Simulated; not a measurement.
**CaOs: single-point calculation**

- system: CaOs (2 atoms in the cell)
- method: DFT, PBE, plane waves, PAW, no spin polarisation

The structure was made by swapping elements on the sites of another compound; it need not be a known phase.

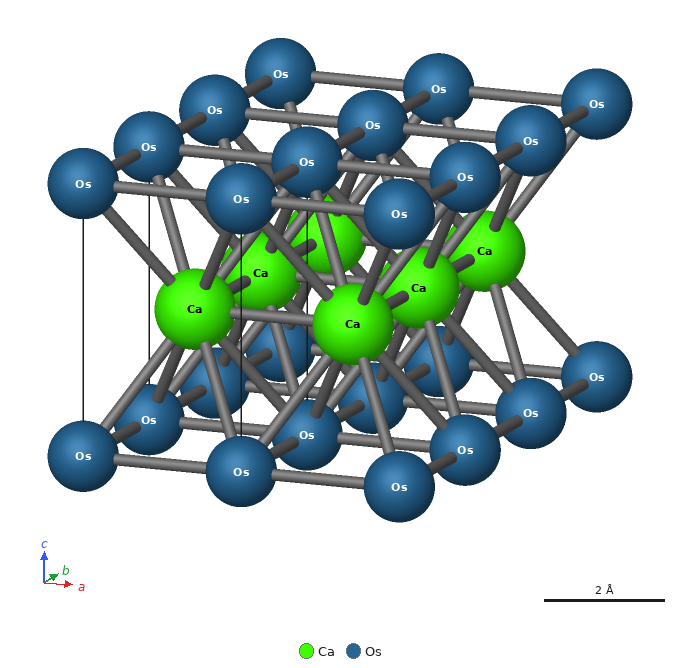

**Figure 1.** The structure (ball-and-stick view of the cell of the calculation, repeated 2 × 3 × 1, seen slightly off an axis).

## Summary

| quantity | value |
| --- | --- |
| outcome | converged |
| space group (tolerance 0.01 Å) | P4/mmm (123) |
| electrons treated | 26 |
| free energy | −13199.8727 eV |
| Fermi energy | 15.083 eV |
| gap on the k-point mesh | none (metallic) |
| pressure | 0.03 GPa |
| largest force (length of the vector) | under 0.001 eV/Å |
| hardware | 1 thread of Arm Neoverse V1, 24 GiB of memory available, shared host |
| wall time | 15 s |
| peak memory | 0.49 GiB |

## Remarks

Settings chosen away from the usual ones: scf.occupations.width removed; scf.occupations.method set to tetrahedron (from gaussian). The program warns: forces and stress from tetrahedron occupations may miss the slope of the energy. Spin–orbit coupling is left out, which matters for Os.

## The input
```yaml
crystal:
  lattice:
    - [2.8535702295, 0.0, 0.0]
    - [0.0, 2.8535702295, 0.0]
    - [0.0, 0.0, 4.6734401374]
  atoms:
    - { symbol: Ca, position: [0.5, 0.5, 0.5] }
    - { symbol: Os, position: [0.0, 0.0, 0.0] }
basis:
  ecutwfc: 420
kpoints:
  mp_grid: { grid: [20, 20, 12] }
hamiltonian:
  xc: pbe
scf:
  occupations: { method: tetrahedron }
output:
  forces: true
  eigenvalues: true
  stress: true
```

Command:
```bash
dft run input.yaml --threads 1 --pin off --max-ram 2560MiB --backend cpu --events-out ev --progress --plain --runs-dir out
```

## Output
```
Warning: output.forces, output.stress, relax.cell or npt_langevin: where a Kohn–Sham band that disperses or a degenerate level is filled in part under the method tetrahedron, the forces or the stress that this run publishes need not agree with its energy (scf.occupations.method in the input reference, under Limitations); prefer a smearing scheme for the forces or the stress
Engine: dft, aarch64-unknown-linux-gnu
Pseudopotentials: kind: paw
Pseudopotential: Ca, paw, valence charge 10, recommended cutoff 420 eV (normal), Ca.paw
Pseudopotential: Os, paw, valence charge 16, recommended cutoff 420 eV (normal), Os.paw
Functional definition: PBE
  parameter kappa = 0.804
  parameter beta = 0.06672455060314922
  exchange = pbe_x(kappa = kappa, mu = beta*pi^2/3)
  correlation = pbe_c(beta = beta)
Crystal: 2 atoms, lattice volume = 38.055 Å³
Basis set: ecut = 420 eV, 739 PW (Γ), exchange–correlation on 40×40×64 points (8 copies of the dense FFT grid, shifted against one another)
Bands: 17, of which v1, the nominal top of the filled ones, is band 13 counted from 1 (12 counted from 0)
Symmetry: 16 space group operations
Space group: P4/mmm (ITA 123), of the structure as read, at distance tolerance 3.4e-5 Å
k-points: 462 of 4800
Non-local potential: Ca, projectors of the file, l = 0: 3, l = 1: 2, l = 2: 2
Non-local potential: Os, projectors of the file, l = 0: 3, l = 1: 2, l = 2: 2, l = 3: 1
PAW form: soft (Blöchl's): semilocal exchange-correlation on the pseudo side does not see the compensation charge
PAW one-centre angular grid: Ca, 110 points (default); XC on 64 Gauss nodes
PAW one-centre angular grid: Os, 590 points (default); XC on 64 Gauss nodes
Initial density: superposition of atomic densities (neutral atoms: chi_scale 0, normalization atom), corrected by the library's trained network
Initial wavefunctions: pseudopotential atomic-orbital guess
Functional: x = pbe(κ = 0.804, μ = 0.2195149727645171), c = pbe(β = 0.06672455060314922)
SCF iter   1: F=—  HF=-13199.877195 eV  |F-HF|=—  |Δ(HF+E_count)|=         —  Δρ=9.79e-3  dr2=4.92e-2  ethr=1.77e-3  ⟨swp⟩=7.0  Hψ=46211  notcnv=0
preconditioner: auto → none  [metal: no gap  n_scr=6 (ndim 8)  ℏωp=24.1 eV  f_vac=0.000  sad-step TF]
SCF iter   2: F=—  HF=-13199.873802 eV  |F-HF|=—  |Δ(HF+E_count)|=   3.39e-3  Δρ=4.55e-3  dr2=5.49e-3  ethr=1.89e-4  ⟨swp⟩=1.8  Hψ=12178  notcnv=0  defer=20
SCF iter   3: F=—  HF=-13199.873247 eV  |F-HF|=—  |Δ(HF+E_count)|=   5.56e-4  Δρ=3.07e-3  dr2=5.04e-3  ethr=2.11e-5  ⟨swp⟩=2.0  Hψ=11962  notcnv=0  defer=28
SCF iter   4: F=—  HF=-13199.872732 eV  |F-HF|=—  |Δ(HF+E_count)|=   5.15e-4  Δρ=6.64e-4  dr2=1.14e-4  ethr=1.94e-5  ⟨swp⟩=2.0  Hψ=10406  notcnv=0  defer=28
SCF iter   5: F=—  HF=-13199.872771 eV  |F-HF|=—  |Δ(HF+E_count)|=   3.83e-5  Δρ=2.33e-4  dr2=4.11e-5  ethr=4.39e-7  ⟨swp⟩=2.0  Hψ=11573  notcnv=0  defer=28
SCF iter   6: F=—  HF=-13199.872705 eV  |F-HF|=—  |Δ(HF+E_count)|=   6.54e-5  Δρ=6.58e-5  dr2=3.02e-6  ethr=1.58e-7  ⟨swp⟩=2.0  Hψ=9435  notcnv=0  defer=28
SCF iter   7: F=-13199.872702 eV  HF=-13199.872702 eV  |F-HF|=4.38e-9  |Δ(HF+E_count)|=   3.20e-6  Δρ=6.11e-6  dr2=1.47e-8  ethr=3.85e-10  ⟨swp⟩=3.2  Hψ=29954  notcnv=0
SCF 1 converged in 7 iterations: F = -13199.872702 eV  dr2 = 1.47e-8
  greatest PAW one-centre occupation: 1.000 electrons in one spin orbital (limit 2), on the Os atom at site 1 (counted from 0), in its partial waves of l = 0
SCF converged after 7 iterations
Stability not checked: this state was not tested for a lower state beside it, because cold or Methfessel-Paxton smearing, or corrected tetrahedra, fill the levels in a way that the test cannot read (fill_not_monotonic; see scf.lower_state_search)
Free energy (F): -13199.872702 eV
Harris-Foulkes:  -13199.872702 eV  (|F-HF|=4.38e-9)
Internal energy: -13199.872695 eV  (E = F + TS)
E sigma→0 (E₀):  -13199.872702 eV
Entropy (-TS):   -0.000007 eV (-0.004 meV/atom)
Fermi energy:    15.083368 eV
--- Per-component energies (eV) ---
  E_band       = -280.598329
  E_kinetic    = 843.509714
  E_local      = -1827.822478  (includes V_loc(G=0)·N_el)
  E_nonlocal   = 62.690486
  E_hartree    = 685.066350
  E_xc         = -403.823747
  E_vxc        = -455.038782  (∫ρ·V_xc dr)
  E_paw        = -9870.145611  (= ΣΔE_a)
  E_vpaw       = -274.070885  (= ΣTr[D̂ρ^β])
  E_aug_tail   = -0.000066  (compensation charges beyond the density's cutoff)
  E_ewald      = -2689.347342
  E_smearing   = -0.000007  (= −TS)
  E_closure    = 0.000000  (closes the sum)
  Σ components = -13199.872702   (vs F -13199.872702, Δ=0.00e0)
--- Forces (eV/Å), atoms counted from 1 ---
  atom   1  Ca     0.00000000     0.00000000     0.00000000
  atom   2  Os    -0.00000000     0.00000000     0.00000000
  max |Σ_I F_I| component: 2.37e-29 eV/Å
--- Stress (GPa, compression-positive) ---
        0.127271       0.000000       0.000000
        0.000000       0.127271       0.000000
        0.000000       0.000000      -0.150874
  P = ⅓ Tr σ = 0.0346 GPa (0.346 kbar)
--- Band table (eV; the first three rows and the last of 462) ---
  k-point 0: bands = ["-70.3842", "-29.7344", "-29.6783", "-29.6783", "-25.4659", "-6.3596", "-5.9651", "-5.9651", "8.1690", "11.4301", "11.4505", "15.0847", "15.0847", "16.5844", "16.7276", "16.9144", "17.4999"]
  k-point 1: bands = ["-70.3842", "-29.7347", "-29.6783", "-29.6783", "-25.4653", "-6.3638", "-5.9652", "-5.9652", "8.2256", "11.4367", "11.4782", "15.1010", "15.1010", "16.5190", "16.5856", "16.7034", "17.6752"]
  k-point 2: bands = ["-70.3842", "-29.7356", "-29.6783", "-29.6783", "-25.4637", "-6.3751", "-5.9658", "-5.9658", "8.3873", "11.4550", "11.5598", "15.1464", "15.1464", "15.7973", "16.5887", "16.6379", "17.8004"]
  k-point 461: bands = ["-70.3523", "-29.9721", "-29.9721", "-29.6684", "-25.0853", "-7.0393", "-7.0393", "-6.0231", "11.3007", "12.8933", "12.8933", "13.9975", "14.4766", "16.1757", "16.1757", "18.1157", "20.0534"]
```

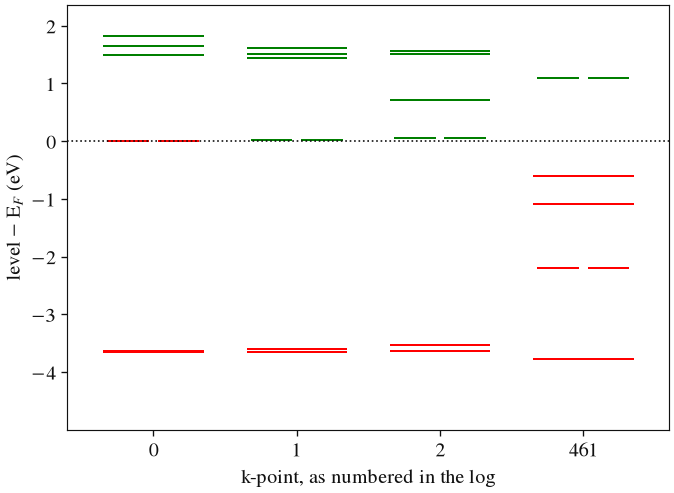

**Figure 2.** Kohn–Sham levels near the Fermi level (dotted) at the few k-points that the log prints; levels within 0.02 eV of each other stand side by side. The system is metallic on the full mesh.
